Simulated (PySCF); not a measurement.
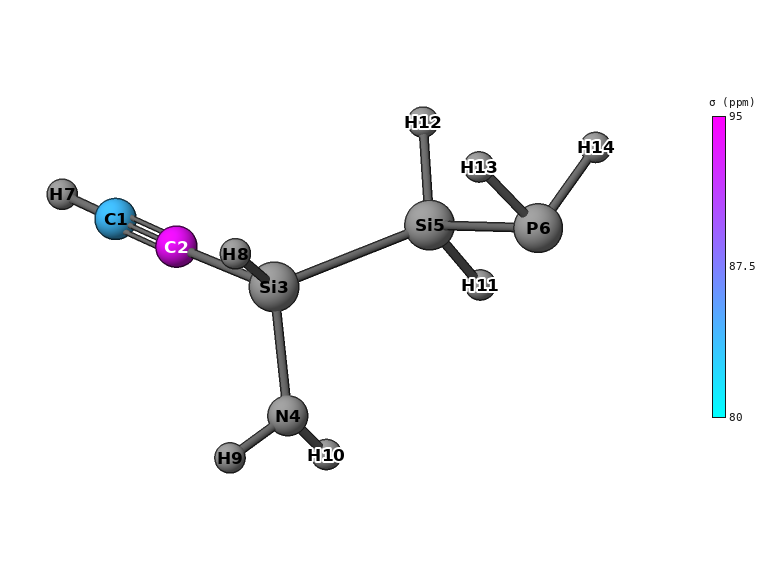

Atoms are coloured by their isotropic NMR shieldings (C only, the others grey). Geometry: an image of a reaction path computed with GFN2-xTB, not a minimum. Method: GIAO PBE0/pcSseg-1 NMR shielding, non-relativistic, gas phase (PySCF 2.14.0).

List the isotropic NMR shieldings of the C atoms.

| atom | σ (ppm) |
| --- | --- |
| C1 | 83.8 |
| C2 | 94.0 |

Cost: the PBE0/pcSseg-1 NMR shielding run behind this (14 atoms in its input) took 16 s on one thread of Arm Neoverse V2, with a peak memory of 0.76 GiB. The host was shared with other jobs.
